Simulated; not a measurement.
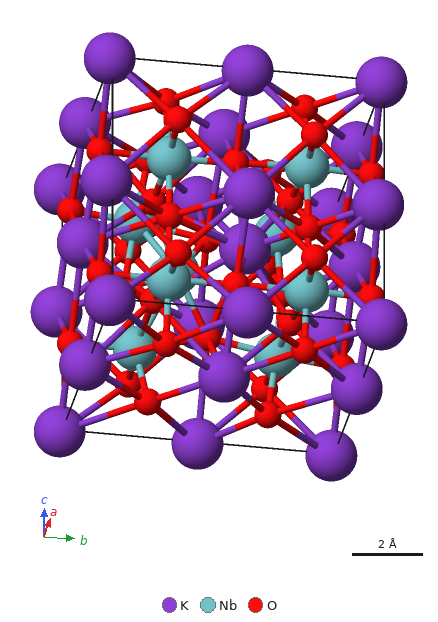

*The structure as given in the input (ball-and-stick view of the cell of the calculation, seen at an oblique angle).*

# K$_{8}$Nb$_{9}$O$_{24}$: single-point calculation (part 1 of 2)

System: K$_{8}$Nb$_{9}$O$_{24}$ (defect cell, 41 atoms in the cell).
Method: DFT, HSE06, PAW, plane waves (unnamed code).

### Input file
```yaml
crystal:
  lattice:
    - [7.972960, 0.000000, 0.000000]
    - [0.000000, 7.972960, 0.000000]
    - [0.000000, 0.000000, 7.972960]
  atoms:
    - { symbol: K, position: [0.987033, 0.992164, 0.999442] }
    - { symbol: K, position: [0.977065, 0.982618, 0.498261], spin: 0.111 }
    - { symbol: K, position: [0.987094, 0.499589, 0.999261] }
    - { symbol: K, position: [0.977281, 0.506840, 0.498691], spin: 0.111 }
    - { symbol: K, position: [0.494455, 0.992076, 0.999449] }
    - { symbol: K, position: [0.502251, 0.981957, 0.498556] }
    - { symbol: K, position: [0.498355, 0.503374, 0.999401] }
    - { symbol: K, position: [0.563796, 0.567990, 0.499254] }
    - { symbol: Nb, position: [0.221760, 0.226544, 0.238989], spin: 0.111 }
    - { symbol: Nb, position: [0.223112, 0.228654, 0.762936], spin: 0.111 }
    - { symbol: Nb, position: [0.250739, 0.740648, 0.246891] }
    - { symbol: Nb, position: [0.252250, 0.740846, 0.746542] }
    - { symbol: Nb, position: [0.735990, 0.255652, 0.248521] }
    - { symbol: Nb, position: [0.735298, 0.257139, 0.748491] }
    - { symbol: Nb, position: [0.754546, 0.759359, 0.243001] }
    - { symbol: Nb, position: [0.756040, 0.760920, 0.754931] }
    - { symbol: Nb, position: [0.352759, 0.356928, 0.496891], spin: 0.111 }
    - { symbol: O, position: [0.260483, 0.265905, 0.001053] }
    - { symbol: O, position: [0.246726, 0.710536, 0.999481] }
    - { symbol: O, position: [0.249405, 0.760100, 0.500034] }
    - { symbol: O, position: [0.704791, 0.251501, 0.999155] }
    - { symbol: O, position: [0.754246, 0.254820, 0.499643], spin: 0.111 }
    - { symbol: O, position: [0.748322, 0.753390, 0.998675] }
    - { symbol: O, position: [0.760318, 0.765108, 0.499011] }
    - { symbol: O, position: [0.980301, 0.245674, 0.224382], spin: 0.111 }
    - { symbol: O, position: [0.980398, 0.244451, 0.774763], spin: 0.111 }
    - { symbol: O, position: [0.996846, 0.744358, 0.244867] }
    - { symbol: O, position: [0.996784, 0.743822, 0.752568] }
    - { symbol: O, position: [0.484210, 0.245100, 0.297436] }
    - { symbol: O, position: [0.481648, 0.244294, 0.705117] }
    - { symbol: O, position: [0.496860, 0.746905, 0.247087] }
    - { symbol: O, position: [0.496096, 0.746504, 0.750920] }
    - { symbol: O, position: [0.240452, 0.985415, 0.224914] }
    - { symbol: O, position: [0.239628, 0.985724, 0.774817] }
    - { symbol: O, position: [0.241370, 0.489756, 0.298776] }
    - { symbol: O, position: [0.239792, 0.486256, 0.705664] }
    - { symbol: O, position: [0.739998, 0.001696, 0.244846] }
    - { symbol: O, position: [0.739029, 0.001625, 0.752583] }
    - { symbol: O, position: [0.741838, 0.501852, 0.246759] }
    - { symbol: O, position: [0.741731, 0.501101, 0.751183] }
    - { symbol: O, position: [0.183795, 0.190615, 0.500675], spin: 0.111 }
  symmetry: { detect: false }
kpoints:
  mp_grid: { grid: [1, 1, 1], shift: [0.25, 0.25, 0.25] }
hamiltonian:
  xc: hse06
magnetization:
  spin_polarized: true
scf:
  occupations: { method: fermi_dirac, width: 0.01 }
output:
  forces: true
  eigenvalues: true
  populations: true
  eigenstates: { kpoints: [[0.25, 0.25, 0.25]], e_range: [-6.0, 6.0], localisation: true }
```

Run on 8 threads of AMD EPYC, 14 GiB of memory available, shared host.

Launch command:
```bash
dft run in.yaml --threads 8 --pin off --max-ram 13300MiB --runs-dir r --events-out ev --progress --plain
```

### The program's output
```
Pseudopotentials: kind: paw
Functional definition: HSE06
  parameter a = 0.25
  parameter omega = 0.11/bohr
  exchange = pbe_x - a*pbe_x_sr(omega) + a*exact_x_sr(omega)
  correlation = pbe_c
Crystal: 41 atoms, lattice volume = 506.826 Å³
Basis set: ecut = 420 eV, 9843 PW (Γ), exchange–correlation on 108×108×108 points (8 copies of the dense FFT grid, shifted against one another)
Bands: 208, of which v1, the nominal top of the filled ones, is band 167 counted from 1 (166 counted from 0)
Symmetry: 1 space group operations
k-points: 1
Non-local potential: K, projectors of the file, l = 0: 3, l = 1: 2, l = 2: 2
Non-local potential: Nb, projectors of the file, l = 0: 3, l = 1: 2, l = 2: 2, l = 3: 1
Non-local potential: O, projectors of the file, l = 0: 2, l = 1: 2, l = 2: 1
PAW form: soft (Blöchl's): semilocal exchange-correlation on the pseudo side does not see the compensation charge
PAW frozen core: K, regenerated for the run's functional, and the local potential with it (the file was generated under x = pbe(κ = 0.804, μ = 0.2195149727645171), c = pbe(β = 0.06672455060314922))
PAW frozen core: Nb, regenerated for the run's functional, and the local potential with it (the file was generated under x = pbe(κ = 0.804, μ = 0.2195149727645171), c = pbe(β = 0.06672455060314922))
PAW frozen core: O, regenerated for the run's functional, and the local potential with it (the file was generated under x = pbe(κ = 0.804, μ = 0.2195149727645171), c = pbe(β = 0.06672455060314922))
PAW one-centre angular grid: K, 110 points (default); XC on 64 Gauss nodes
PAW one-centre angular grid: Nb, 590 points (default); XC on 64 Gauss nodes
PAW one-centre angular grid: O, 110 points (default); XC on 96 Gauss nodes
Initial density: superposition of atomic densities (chi_scale 0.1, normalization cell, long waves kept (reshape's long-wave potential 0.10 eV rms))
Starting moments: Σ|m| = 0.999 μB on 9 of 41 sites
Initial wavefunctions: pseudopotential atomic-orbital guess
Functional: x = pbe(κ = 0.804, μ = 0.2195149727645171), c = pbe(β = 0.06672455060314922), warm-up for x = pbe(κ = 0.804, μ = 0.2195149727645171) + 0.25 (exact − pbe) at short range (hse, ω = 0.20786987370883472 Å⁻¹), c = pbe(β = 0.06672455060314922); HSE06 as pw.x's `hse` composes it (authors' and Libxc's form: `xc: wpbeh`)
iter 1 solved again at ethr=1.97e-2 eV; its pass at ethr=1.00e-1 eV (dr2=6.55e1 eV) is discarded
SCF iter   1: F=—  HF=-66940.095983 eV  |F-HF|=—  |Δ(HF+E_count)|=         —  Δρ=4.32e-2 (↑4.32e-2 ↓4.11e-2)  dr2=6.58e1  dr2_m=2.04e-1  M=0.935 μB ∫|m|=1.007 μB  β_m=0.30  ethr=1.97e-2  ⟨swp⟩=4.0  Hψ=2064  notcnv=0
preconditioner: auto → none  [insulator: Δε(μ)=0.068 eV  Ē_g=13.463 eV  σ=0.010 eV  W_gap=0.94  n_scr=146 (ndim 8)  ℏωp=25.8 eV  f_vac=0.000  D(μ)=6.25/eV (n_scr^D=26)]
SCF iter   2: F=—  HF=-66935.551025 eV  |F-HF|=—  |Δ(HF+E_count)|=    4.54e0  Δρ=3.24e-2 (↑3.24e-2 ↓3.01e-2)  dr2=6.68e1  dr2_m=6.09e-2  M=0.646 μB ∫|m|=0.675 μB  β_m=0.30  ethr=1.97e-2  ⟨swp⟩=8.0  Hψ=1084  notcnv=0  defer=1
SCF iter   3: F=—  HF=-66929.707849 eV  |F-HF|=—  |Δ(HF+E_count)|=    5.84e0  Δρ=2.22e-2 (↑2.22e-2 ↓2.09e-2)  dr2=1.98e1  dr2_m=7.03e-2  M=0.863 μB ∫|m|=0.907 μB  β_m=0.30  ethr=1.97e-2  ⟨swp⟩=6.0  Hψ=1027  notcnv=0
SCF iter   4: F=—  HF=-66927.001716 eV  |F-HF|=—  |Δ(HF+E_count)|=    2.71e0  Δρ=1.40e-2 (↑1.40e-2 ↓1.29e-2)  dr2=4.29e0  dr2_m=3.33e-2  M=0.209 μB ∫|m|=0.310 μB  β_m=0.30  ethr=5.93e-3  ⟨swp⟩=8.0  Hψ=976  notcnv=0
SCF iter   5: F=—  HF=-66926.714238 eV  |F-HF|=—  |Δ(HF+E_count)|=   2.87e-1  Δρ=8.49e-3 (↑8.49e-3 ↓7.68e-3)  dr2=1.67e0  dr2_m=3.36e-2  M=0.961 μB ∫|m|=1.002 μB  β_m=0.30  ethr=1.29e-3  ⟨swp⟩=8.0  Hψ=978  notcnv=0  defer=2
SCF iter   6: F=—  HF=-66926.883764 eV  |F-HF|=—  |Δ(HF+E_count)|=   1.70e-1  Δρ=7.49e-3 (↑7.49e-3 ↓4.10e-3)  dr2=1.80e0  dr2_m=3.12e-2  M=0.486 μB ∫|m|=0.572 μB  β_m=0.30  ethr=5.01e-4  ⟨swp⟩=7.5  Hψ=978  notcnv=0
SCF iter   7: F=—  HF=-66926.735578 eV  |F-HF|=—  |Δ(HF+E_count)|=   1.48e-1  Δρ=3.13e-3 (↑3.12e-3 ↓3.13e-3)  dr2=1.72e-1  dr2_m=1.34e-2  M=0.986 μB ∫|m|=1.018 μB  β_m=0.30  ethr=5.01e-4  ⟨swp⟩=5.0  Hψ=901  notcnv=0
SCF iter   8: F=—  HF=-66926.778422 eV  |F-HF|=—  |Δ(HF+E_count)|=   4.28e-2  Δρ=4.98e-3 (↑4.98e-3 ↓2.19e-3)  dr2=7.49e-1  dr2_m=2.29e-2  M=0.999 μB ∫|m|=1.070 μB  β_m=0.30  ethr=5.16e-5  ⟨swp⟩=8.0  Hψ=1015  notcnv=0  defer=2
SCF iter   9: F=—  HF=-66926.738696 eV  |F-HF|=—  |Δ(HF+E_count)|=   3.97e-2  Δρ=1.58e-3 (↑1.12e-3 ↓1.58e-3)  dr2=2.83e-2  dr2_m=5.81e-3  M=0.999 μB ∫|m|=1.063 μB  β_m=0.30  ethr=5.16e-5  ⟨swp⟩=6.0  Hψ=925  notcnv=0  defer=2
SCF iter  10: F=—  HF=-66926.752923 eV  |F-HF|=—  |Δ(HF+E_count)|=   1.42e-2  Δρ=4.54e-3 (↑4.54e-3 ↓9.47e-4)  dr2=2.45e-1  dr2_m=3.18e-2  M=0.998 μB ∫|m|=1.110 μB  β_m=0.30  ethr=8.50e-6  ⟨swp⟩=7.0  Hψ=985  notcnv=0  defer=2
Mixer restart at iter 10: flushing history
spin-set hold released at iteration 10 (site moments contracting): the magnetisation degrees of freedom join the quasi-Newton model from the next iteration; the mixer history was flushed
SCF iter  11: F=—  HF=-66926.949247 eV  |F-HF|=—  |Δ(HF+E_count)|=   1.96e-1  Δρ=6.87e-3 (↑6.87e-3 ↓2.61e-3)  dr2=1.95e0  dr2_m=3.16e-2  M=0.998 μB ∫|m|=1.150 μB  β_m=0.16  ethr=8.50e-6  ⟨swp⟩=8.0  Hψ=1425  notcnv=0  defer=2  recentre
SCF iter  12: F=—  HF=-66926.746695 eV  |F-HF|=—  |Δ(HF+E_count)|=   2.03e-1  Δρ=9.48e-4 (↑7.88e-4 ↓9.48e-4)  dr2=7.94e-3  dr2_m=2.87e-3  M=1.000 μB ∫|m|=1.094 μB  β_m=0.23  ethr=8.50e-6  ⟨swp⟩=8.0  Hψ=1324  notcnv=0  defer=2
SCF iter  13: F=—  HF=-66926.751617 eV  |F-HF|=—  |Δ(HF+E_count)|=   4.92e-3  Δρ=3.04e-3 (↑3.04e-3 ↓7.66e-4)  dr2=9.43e-2  dr2_m=1.49e-2  M=1.000 μB ∫|m|=1.123 μB  β_m=0.10  ethr=2.39e-6  ⟨swp⟩=6.5  Hψ=930  notcnv=0  defer=2  recentre
SCF iter  14: F=—  HF=-66926.750211 eV  |F-HF|=—  |Δ(HF+E_count)|=   1.41e-3  Δρ=1.68e-3 (↑1.68e-3 ↓6.30e-4)  dr2=1.85e-2  dr2_m=5.66e-3  M=1.000 μB ∫|m|=1.120 μB  β_m=0.06  ethr=2.39e-6  ⟨swp⟩=6.0  Hψ=920  notcnv=0
SCF iter  15: F=—  HF=-66926.751455 eV  |F-HF|=—  |Δ(HF+E_count)|=   1.24e-3  Δρ=1.34e-3 (↑1.34e-3 ↓5.09e-4)  dr2=1.06e-2  dr2_m=3.66e-3  M=1.000 μB ∫|m|=1.131 μB  β_m=0.08  ethr=2.39e-6  ⟨swp⟩=3.0  Hψ=765  notcnv=0  defer=2
iter 16 solved again at ethr=5.32e-8 eV; its pass at ethr=2.39e-6 eV (dr2=1.77e-4 eV) is discarded
SCF iter  16: F=—  HF=-66926.753398 eV  |F-HF|=—  |Δ(HF+E_count)|=   1.94e-3  Δρ=4.12e-4 (↑4.12e-4 ↓3.04e-4)  dr2=1.78e-4  dr2_m=5.41e-4  M=1.000 μB ∫|m|=1.155 μB  β_m=0.13  ethr=5.32e-8  ⟨swp⟩=4.0  Hψ=1747  notcnv=0  defer=1
SCF iter  17: F=—  HF=-66926.754309 eV  |F-HF|=—  |Δ(HF+E_count)|=   9.11e-4  Δρ=2.47e-4 (↑2.47e-4 ↓1.88e-4)  dr2=1.48e-4  dr2_m=1.68e-4  M=1.000 μB ∫|m|=1.182 μB  β_m=0.21  ethr=5.32e-8  ⟨swp⟩=5.5  Hψ=1131  notcnv=0  defer=2
SCF iter  18: F=—  HF=-66926.754479 eV  |F-HF|=—  |Δ(HF+E_count)|=   1.70e-4  Δρ=1.49e-4 (↑1.49e-4 ↓1.42e-4)  dr2=7.90e-5  dr2_m=7.75e-5  M=1.000 μB ∫|m|=1.192 μB  β_m=0.27  ethr=4.44e-8  ⟨swp⟩=5.0  Hψ=968  notcnv=0  defer=1
Initial density: handed on by an earlier stage of this run
Starting moments: Σ|m| = 0.999 μB on 9 of 41 sites; this step starts from the density that it was given
Initial wavefunctions: those handed on with the density
Functional: x = pbe(κ = 0.804, μ = 0.2195149727645171) + 0.25 (exact − pbe) at short range (hse, ω = 0.20786987370883472 Å⁻¹), c = pbe(β = 0.06672455060314922); HSE06 as pw.x's `hse` composes it (authors' and Libxc's form: `xc: wpbeh`)
Exchange kernel: α = 0.2500, screened, ω = 0.2079 Å⁻¹, Wigner–Seitz truncation, v(0) = 776.4164 eV·Å³, q-mesh 1×1×1, nearest image of the exchange supercell L = 7.97 Å, pair-density grid 40×40×40, without the augmentation charges, whose exchange is taken in its separable form (sized by the pseudopotential files, 54×54×54 at the most)
Frozen-core exchange: fock
preconditioner: auto → none  [insulator: Δε(μ)=0.286 eV  Ē_g=14.774 eV  σ=0.010 eV  W_gap=1.00  n_scr=146 (ndim 8)  ℏωp=25.8 eV  f_vac=0.013  D(μ)=0.00/eV (n_scr^D=0)]
hybrid outer 1: dexx = +2.127e-1 eV, tail = 9.65e-2 eV
preconditioner: auto → none  [insulator: Δε(μ)=0.585 eV  Ē_g=14.500 eV  σ=0.010 eV  W_gap=1.00  n_scr=146 (ndim 8)  ℏωp=25.8 eV  f_vac=0.014  D(μ)=0.00/eV (n_scr^D=0)]
hybrid outer 2: dexx = +2.020e-2 eV, tail = 6.07e-3 eV, Δε = 2.32e-1 eV (about 3.42e-2 eV left of the loop's levels), ΔF = 2.03e-1 eV/Å (tail 1.18e-1)
preconditioner: auto → none  [insulator: Δε(μ)=0.656 eV  Ē_g=14.475 eV  σ=0.010 eV  W_gap=1.00  n_scr=146 (ndim 8)  ℏωp=25.8 eV  f_vac=0.014  D(μ)=0.00/eV (n_scr^D=0)]
Mixer restart at iter 7: flushing history
SCF iter  20: F=—  HF=-66947.892161 eV  |F-HF|=—  |Δ(HF+E_count)|=   3.45e-9  Δρ=6.86e-7 (↑6.86e-7 ↓4.30e-7)  dr2=1.06e-8  dr2_m=6.94e-10  M=1.000 μB ∫|m|=1.337 μB  β_m=0.58  ethr=5.14e-12 (applied; sched 2.81e-12)  ⟨swp⟩=5.0  Hψ=928  notcnv=0  defer=2
SCF iter  21: F=—  HF=-66947.892161 eV  |F-HF|=—  |Δ(HF+E_count)|=  8.73e-10  Δρ=4.78e-7 (↑4.78e-7 ↓2.80e-7)  dr2=4.22e-9  dr2_m=4.14e-10  M=1.000 μB ∫|m|=1.337 μB  β_m=0.55  ethr=5.26e-12 (applied; sched 2.74e-12)  ⟨swp⟩=5.0  Hψ=949  notcnv=0  defer=2
SCF iter  22: F=—  HF=-66947.892161 eV  |F-HF|=—  |Δ(HF+E_count)|=  8.73e-10  Δρ=2.63e-7 (↑2.63e-7 ↓1.78e-7)  dr2=7.61e-10  dr2_m=1.74e-10  M=1.000 μB ∫|m|=1.337 μB  β_m=0.59  ethr=4.23e-12 (applied; sched 1.12e-12)  ⟨swp⟩=4.5  Hψ=763  notcnv=0  defer=2
SCF iter  23: F=—  HF=-66947.892161 eV  |F-HF|=—  |Δ(HF+E_count)|=  4.37e-10  Δρ=2.13e-7 (↑2.13e-7 ↓1.26e-7)  dr2=9.64e-10  dr2_m=8.26e-11  M=1.000 μB ∫|m|=1.337 μB  β_m=0.49  ethr=4.15e-12 (applied; sched 1.00e-12)  ⟨swp⟩=3.0  Hψ=751  notcnv=0
SCF iter  24: F=—  HF=-66947.892161 eV  |F-HF|=—  |Δ(HF+E_count)|=  5.82e-11  Δρ=1.50e-7 (↑1.50e-7 ↓9.07e-8)  dr2=2.56e-10  dr2_m=5.28e-11  M=1.000 μB ∫|m|=1.337 μB  β_m=0.64  ethr=4.17e-12 (applied; sched 1.00e-12)  ⟨swp⟩=4.0  Hψ=755  notcnv=0
SCF iter  25: F=-66947.892161 eV  HF=-66947.892161 eV  |F-HF|=1.60e-10  |Δ(HF+E_count)|=  1.60e-10  Δρ=1.07e-7 (↑6.89e-8 ↓1.07e-7)  dr2=2.12e-10  dr2_m=2.32e-11  M=1.000 μB ∫|m|=1.337 μB  ethr=4.15e-12 (applied; sched 1.00e-12)  ⟨swp⟩=3.0  Hψ=752  notcnv=0
SCF 4 converged in 25 iterations: F = -66947.892161 eV  dr2 = 2.12e-10
  Residual-converged pass: ⟨swp⟩=3.0  Hψ=775  notcnv=0  max |occ|·‖R‖ = 2.6e-7 eV (tolerance 2.7e-7 eV)  dr2=2.23e-10  dr2_m=2.38e-11  dr2_onsite=8.26e-12  max |Δocc| = 3.0e-24
  greatest PAW one-centre occupation: 1.000 electrons in one spin orbital (limit 2), on the Nb atom at site 11 (counted from 0), in its partial waves of l = 0
hybrid outer 3: dexx = +1.308e-3 eV, tail = 1.13e-4 eV, magnetization grown 1.1192 times (not accepted), Δε = 2.53e-2 eV (about 6.22e-4 eV left of the loop's levels), ΔF = 2.80e-2 eV/Å (tail 1.25e-2)
```

Run time: the HSE06 single point behind this (41 atoms in its input) took 1.9 min of wall time on 8 threads of AMD EPYC 9R45. The machine was shared, so the time is rough. The unnamed code was a development build.
